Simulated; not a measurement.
## Single-point calculation of SnS

The run: single-point calculation of SnS (P6₃/mmc, 4 atoms in the cell). Method and program: DFT, PBE, all-electron LAPW, scalar-relativistic, no spin polarisation.

It belongs to a series of runs on one base structure; here: NiAs relaxed under pressure, LAPW.

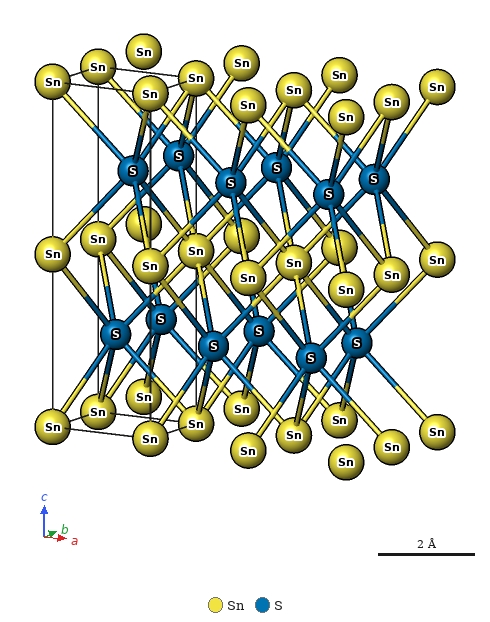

Figure 1. The structure as given in the input (ball-and-stick view of the cell of the calculation, repeated 3 × 2 × 1, seen slightly off an axis). Near neighbours in the crystal (not all of them lie inside the picture): Sn has 6 S at 2.53 Å; S has 6 Sn at 2.53 Å.

**Input**
```yaml
crystal:
  lattice:
    - [3.0579825802, 0.0, 0.0]
    - [-1.5289912901, 2.6482905987, 0.0]
    - [0.0, 0.0, 7.243380512]
  atoms:
    - { symbol: Sn, position: [0.0, 0.0, 0.0] }
    - { symbol: Sn, position: [0.0, 0.0, 0.5] }
    - { symbol: S, position: [0.3333333333, 0.6666666667, 0.25] }
    - { symbol: S, position: [0.6666666667, 0.3333333333, 0.75] }
kpoints:
  mp_grid: { grid: [11, 11, 7] }
scf:
  occupations: { method: fermi_dirac, width: 0.08 }
hamiltonian:
  xc: pbe
  pseudopotentials: { kind: all_electron, lapw: { basis_error: 0.0005 } }
output:
  forces: true
  stress: true
  eigenvalues: true
  populations: true
```

Command:
```bash
dft run input.yaml --threads 1 --pin off --max-ram 3584MiB --backend cpu --events-out ev --progress --plain --runs-dir out
```

**The program's output**
```
Sn: projections on atomic orbitals take those of the free atom 1s2 2s2 2p6 3s2 3p6 3d10 4s2 4p6 4d10 5s2 5p2, of charge +0.00 (hamiltonian.pseudopotentials.projection_atoms)
S: projections on atomic orbitals take those of the free atom 1s2 2s2 2p6 3s2 3p4, of charge +0.00 (hamiltonian.pseudopotentials.projection_atoms)
LAPW: plane waves up to 8.336 Å⁻¹, error target 5.0e-4 eV per atom; small_component_spin mean_spin; S in spheres of 1.104 Å, 14 of its electrons in bands, Dirac shells []; Sn in spheres of 1.425 Å, 22 of its electrons in bands, Dirac shells [] (how accurate: hamiltonian.pseudopotentials.lapw.basis_error, Limitations)
Engine: dft, aarch64-unknown-linux-gnu
Pseudopotentials: kind: all_electron
Pseudopotential: Sn, LAPW, valence charge 22, lapw/all_electron/scalar/gaussian/Sn, Koelling and Harmon's equation, gaussian nucleus
Pseudopotential: S, LAPW, valence charge 14, lapw/all_electron/scalar/gaussian/S, Koelling and Harmon's equation, gaussian nucleus
Functional definition: PBE
  parameter kappa = 0.804
  parameter beta = 0.06672455060314922
  exchange = pbe_x(kappa = kappa, mu = beta*pi^2/3)
  correlation = pbe_c(beta = beta)
Crystal: 4 atoms, lattice volume = 58.660 Å³
Basis set: ecut = 264.7335686710998 eV, 565 PW (Γ), exchange–correlation at level 2
Bands: 44, of which v1, the nominal top of the filled ones, is band 36 counted from 1 (35 counted from 0)
Symmetry: 24 space group operations
Space group: P63/mmc (ITA 194), of the structure as read, at distance tolerance 3.9e-5 Å
k-points: 64 of 847
Non-local potential: Sn, projectors of the file, none
Non-local potential: S, projectors of the file, none
Initial density: superposition of atomic densities (chi_scale 0.1, normalization cell, long waves kept (reshape's long-wave potential 0.00 eV rms))
Initial wavefunctions: plane waves of lowest kinetic energy (no species holds an atomic orbital)
Functional: x = pbe(κ = 0.804, μ = 0.2195149727645171), c = pbe(β = 0.06672455060314922)
iter 1 solved again at ethr=1.56e-3 eV; its pass at ethr=1.00e-1 eV (dr2=1.12e0 eV) is discarded
SCF iter   1: F=—  HF=-357900.689963 eV  |F-HF|=—  |Δ(HF+E_count)|=         —  Δρ=3.50e-2  dr2=1.12e0  ethr=1.56e-3  ⟨swp⟩=2.0  Hψ=19238  notcnv=0
preconditioner: auto → Kerker (q_TF=auto, 2.823 Å⁻¹)  [metal: Δε(μ)=0.026 eV  Ē_g=19.359 eV  σ=0.080 eV  W_gap=0.08  n_scr=24 (ndim 8)  ℏωp=30.7 eV  f_vac=0.000  D(μ)=1.21/eV (n_scr^D=4)]
SCF iter   2: F=—  HF=-357900.318752 eV  |F-HF|=—  |Δ(HF+E_count)|=   3.71e-1  Δρ=1.87e-2  dr2=3.17e-1  ethr=1.56e-3  ⟨swp⟩=2.2  Hψ=8510  notcnv=0
SCF iter   3: F=—  HF=-357900.251088 eV  |F-HF|=—  |Δ(HF+E_count)|=   6.77e-2  Δρ=8.80e-3  dr2=7.28e-2  ethr=4.40e-4  ⟨swp⟩=2.0  Hψ=8441  notcnv=0
iter 4 solved again at ethr=3.90e-6 eV; its pass at ethr=1.01e-4 eV (dr2=2.81e-3 eV) is discarded
SCF iter   4: F=—  HF=-357900.245998 eV  |F-HF|=—  |Δ(HF+E_count)|=         —  Δρ=1.90e-3  dr2=2.80e-3  ethr=3.90e-6  ⟨swp⟩=2.0  Hψ=13859  notcnv=0
the basis was enlarged: its passes take 376.3 KiB over the memory plan, 1 of 1 planned eigensolver slots
SCF iter   5: F=—  HF=-357900.242527 eV  |F-HF|=—  |Δ(HF+E_count)|=   3.47e-3  Δρ=6.52e-4  dr2=2.21e-4  ethr=3.88e-6  ⟨swp⟩=2.0  Hψ=7956  notcnv=0
SCF iter   6: F=—  HF=-357900.242528 eV  |F-HF|=—  |Δ(HF+E_count)|=   1.26e-6  Δρ=3.01e-4  dr2=7.11e-5  ethr=3.07e-7  ⟨swp⟩=2.0  Hψ=7958  notcnv=0
SCF iter   7: F=—  HF=-357900.242527 eV  |F-HF|=—  |Δ(HF+E_count)|=   1.42e-6  Δρ=7.60e-5  dr2=5.81e-6  ethr=9.88e-8  ⟨swp⟩=2.1  Hψ=7964  notcnv=0
SCF iter   8: F=—  HF=-357900.242526 eV  |F-HF|=—  |Δ(HF+E_count)|=   7.61e-7  Δρ=2.63e-5  dr2=4.26e-7  ethr=8.06e-9  ⟨swp⟩=2.9  Hψ=8070  notcnv=0
SCF iter   9: F=-357900.242526 eV  HF=-357900.242526 eV  |F-HF|=1.04e-8  |Δ(HF+E_count)|=   5.41e-8  Δρ=5.26e-6  dr2=2.11e-8  ethr=5.92e-10  ⟨swp⟩=3.0  Hψ=8302  notcnv=0
SCF 1 converged in 9 iterations: F = -357900.242526 eV  dr2 = 2.11e-8
```

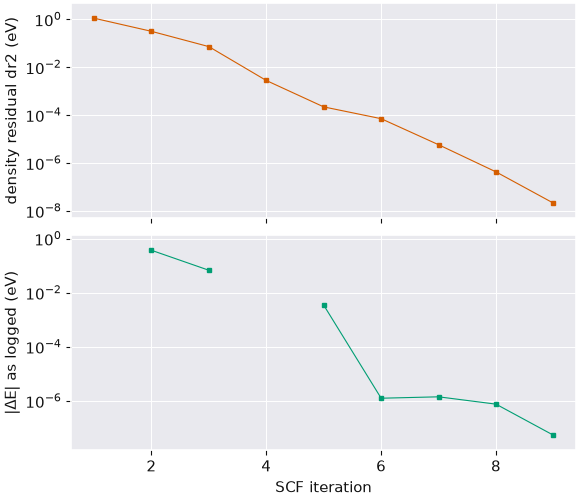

Figure 2. Convergence of the self-consistent field: density residual dr2 and size of the energy change against the SCF iteration. The residual falls at every step.

```
SCF converged after 9 iterations
Free energy (F): -357900.242526 eV
Harris-Foulkes:  -357900.242526 eV  (|F-HF|=1.04e-8)
Internal energy: -357900.225542 eV  (E = F + TS)
E sigma→0 (E₀):  -357900.234034 eV
Entropy (-TS):   -0.016985 eV (-4.246 meV/atom)
Fermi energy:    20.516027 eV
--- Per-component energies (eV) ---
  E_band       = -3302.112168
  E_kinetic    = 375453.466445
  E_xc         = -10407.280245
  E_electrostatic = -722946.411742  (all electrons and nuclei)
  E_smearing   = -0.016985  (= −TS)
  E_closure    = 0.000000  (closes the sum)
  E_atoms      = -357888.385574  (free atoms, spherical and without spin; not in F)
  Σ components = -357900.242526   (vs F -357900.242526, Δ=0.00e0)
  Basis errors (estimates in eV, not in F): energy 1.8e-4 per atom: plane waves 1.6e-4 (8.6e-5 summed), levels above the bands 2.4e-47, relativity 3.7e-9, radial functions 1.8e-5, core shells 2.6e-8; eigenvalues (radial functions only) 1.1e-6; not estimated: angular momenta, meshes, grids; target (lapw.basis_error) 5.0e-4; muffin-tin radii S 1.104 Å, Sn 1.425 Å
--- Forces (eV/Å), atoms counted from 1 ---
  atom   1  Sn     0.00000000    -0.00000000     0.00000000
  atom   2  Sn     0.00000000    -0.00000000     0.00000000
  atom   3  S     -0.00000000    -0.00000000     0.00000000
  atom   4  S      0.00000000     0.00000000    -0.00000000
  max |Σ_I F_I| component: 7.86e-30 eV/Å
--- Stress (GPa, compression-positive) ---
       66.938004      -0.000000       0.000000
        0.000000      66.938004       0.000000
        0.000000       0.000000      66.965457
  P = ⅓ Tr σ = 66.9472 GPa (669.472 kbar)
--- Band table (eV; the first three rows and the last of 64) ---
  k-point 0: bands = ["-185.9480", "-185.9480", "-130.7896", "-130.7896", "-130.6747", "-130.6747", "-130.6747", "-130.6747", "-109.4453", "-109.4453", "-65.2557", "-65.2557", "-65.2556", "-65.2556", "-65.2488", "-65.2482", "-1.8502", "-1.7517", "-1.7517", "-1.7423", "-1.7423", "-1.7368", "-1.5534", "-1.5534", "-1.5223", "-1.5223", "2.3169", "3.9081", "7.0655", "13.1941", "15.0973", "19.2216", "19.2216", "19.6735", "19.6735", "24.4005", "24.4939", "26.3703", "26.4486", "26.4486", "28.0846", "28.0846", "28.1607", "28.2834"]
  k-point 1: bands = ["-185.9480", "-185.9480", "-130.7896", "-130.7896", "-130.6747", "-130.6747", "-130.6747", "-130.6747", "-109.4453", "-109.4453", "-65.2557", "-65.2557", "-65.2556", "-65.2556", "-65.2487", "-65.2482", "-1.8444", "-1.7512", "-1.7512", "-1.7428", "-1.7428", "-1.7422", "-1.5519", "-1.5519", "-1.5239", "-1.5239", "2.3659", "3.7620", "7.3248", "12.4191", "15.9545", "19.2435", "19.2435", "19.6508", "19.6508", "23.6722", "24.6159", "26.1822", "26.4730", "26.4730", "27.7473", "27.7473", "28.3858", "28.7872"]
  k-point 2: bands = ["-185.9480", "-185.9480", "-130.7896", "-130.7896", "-130.6747", "-130.6747", "-130.6747", "-130.6747", "-109.4453", "-109.4453", "-65.2557", "-65.2557", "-65.2557", "-65.2557", "-65.2487", "-65.2483", "-1.8281", "-1.7574", "-1.7499", "-1.7499", "-1.7440", "-1.7440", "-1.5476", "-1.5476", "-1.5282", "-1.5282", "2.5120", "3.4310", "7.9939", "11.1951", "17.4237", "19.3052", "19.3052", "19.5871", "19.5871", "22.2678", "24.7849", "25.7944", "26.5527", "26.5527", "27.2999", "27.2999", "28.8716", "29.5636"]
  k-point 63: bands = ["-185.9480", "-185.9480", "-130.7896", "-130.7896", "-130.6747", "-130.6747", "-130.6747", "-130.6747", "-109.4445", "-109.4445", "-65.2647", "-65.2647", "-65.2626", "-65.2626", "-65.2473", "-65.2472", "-1.8421", "-1.8185", "-1.7346", "-1.7173", "-1.6545", "-1.6493", "-1.5502", "-1.5386", "-1.5362", "-1.5241", "6.7325", "6.8110", "11.2896", "11.5521", "12.8839", "13.0716", "15.4209", "15.5614", "17.2427", "17.9747", "18.9135", "19.5650", "24.9444", "25.2473", "27.1181", "27.9515", "29.1090", "29.1942"]
--- Löwdin populations: 4 sites ---
  site symbol       q [e]
     0     Sn     49.6421
     1     Sn     49.6421
     2      S     16.1801
     3      S     16.1801
  spilling = 0.002693 (of n_electrons = 132.000000)
```

**File populations.tsv**
```
# site	symbol	l	j	q
# orbitals = lowdin
# n_electrons = 132.000000
# spilling = 0.002693
# projection_atom_Sn: 1s2 2s2 2p6 3s2 3p6 3d10 4s2 4p6 4d10 5s2 5p2
# projection_atom_S: 1s2 2s2 2p6 3s2 3p4
0	Sn	0_1S	-	1.999999
0	Sn	0_2S	-	1.999946
0	Sn	0_3S	-	1.999187
0	Sn	0_4S	-	1.989007
0	Sn	0_5S	-	1.461116
0	Sn	1_2P	-	6.000000
0	Sn	1_3P	-	5.999933
0	Sn	1_4P	-	5.992432
0	Sn	1_5P	-	2.209634
0	Sn	2_3D	-	9.999999
0	Sn	2_4D	-	9.990889
1	Sn	0_1S	-	1.999999
1	Sn	0_2S	-	1.999946
1	Sn	0_3S	-	1.999187
1	Sn	0_4S	-	1.989007
1	Sn	0_5S	-	1.461116
1	Sn	1_2P	-	6.000000
1	Sn	1_3P	-	5.999933
1	Sn	1_4P	-	5.992432
1	Sn	1_5P	-	2.209634
1	Sn	2_3D	-	9.999999
1	Sn	2_4D	-	9.990889
2	S	0_1S	-	1.999901
2	S	0_2S	-	1.993135
2	S	0_3S	-	1.742063
2	S	1_2P	-	5.998789
2	S	1_3P	-	4.446239
3	S	0_1S	-	1.999901
3	S	0_2S	-	1.993135
3	S	0_3S	-	1.742063
3	S	1_2P	-	5.998789
3	S	1_3P	-	4.446239
```

**Results in brief**

| quantity | value |
| --- | --- |
| outcome | converged |
| space group (tolerance 0.01 Å) | P6₃/mmc (194) |
| electrons in bands (core shells apart) | 72 |
| free energy | −357900.2425 eV |
| Fermi energy | 20.516 eV |
| pressure | 66.95 GPa |
| largest force (length of the vector) | under 0.001 eV/Å |
| hardware | 1 thread of Arm Neoverse V1, 24 GiB of memory available, shared host |
| wall time | 54 s |
| peak memory | 0.62 GiB |

The cell is under a pressure of 67 GPa at this level, so it is not at its equilibrium volume.
